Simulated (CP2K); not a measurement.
Phosphinine has these distinct C atoms: C1 (bonded to 2 C and H), C2 (bonded to 2 C and H) and C3 (bonded to C, P and H).

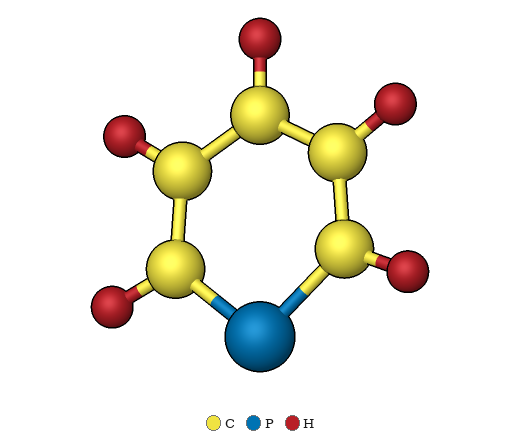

The molecule (carbon yellow, phosphorus blue, hydrogen red).

```xyz
11

C    -0.2515    1.1260    0.0563
C    -1.3024    0.2056   -0.0171
C    -1.1047   -1.1737   -0.0885
P     0.4404   -1.9722   -0.0991
C     1.5001   -0.5966   -0.0003
C     1.0918    0.7360    0.0636
H    -0.4882    2.1888    0.1103
H    -2.3249    0.5908   -0.0174
H    -1.9873   -1.8161   -0.1431
H     2.5729   -0.8054    0.0115
H     1.8538    1.5168    0.1238
```

Their partial C K spectra (CP2K XAS_TDP, all-electron GAPW, PBEh(45%), aug-cc-pVDZ, TDA, GW2X-corrected core level, no relativity) are given in random order, each times the number of alike atoms.

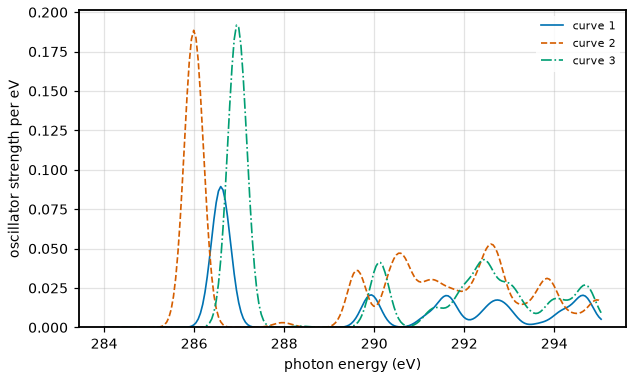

Gaussian full width 0.5 eV, oscillator strength per eV, alike atoms added, rows of zeros left out.

Which curve belongs to which atom?

Curve 1: C1 (bonded to 2 C and H), leading line at 286.59 eV (f = 0.048 an atom), ionisation energy 292.03 eV, term value 5.44 eV. Curve 2: C3 (bonded to C, P and H), leading line at 285.99 eV (f = 0.050 an atom), ionisation energy 291.57 eV, term value 5.58 eV. Curve 3: C2 (bonded to 2 C and H), leading line at 286.96 eV (f = 0.051 an atom), ionisation energy 292.21 eV, term value 5.25 eV. The leading line of an atom is its first one with 35 % of the strongest within 2.5 eV of its lowest line over the strength cut. A line lies at the core ionisation energy, which rises as an atom loses charge to its neighbours or to a π system, less the term value, which is large for a low π* or σ* orbital with weight on that atom.

Measured cost: 59 s on 2 threads of Arm Neoverse N1, shared host (CP2K, core-level spectrum, PBEh(45%), all-electron, C5H5P, 11 atoms, basis aug-cc-pVDZ).

[Banner, clock and machine lines of the logs are left out without a mark of their own.]

[Logs are printed without paths, hosts, clocks, repeated set-up lines and the standing remarks that a program may print on its own settings, such as how far it seeks lower states.]

[Hosts, paths, dates, database ids (printed as entryN), source tags and the programs' standing remarks are cut or masked in the printed files.]
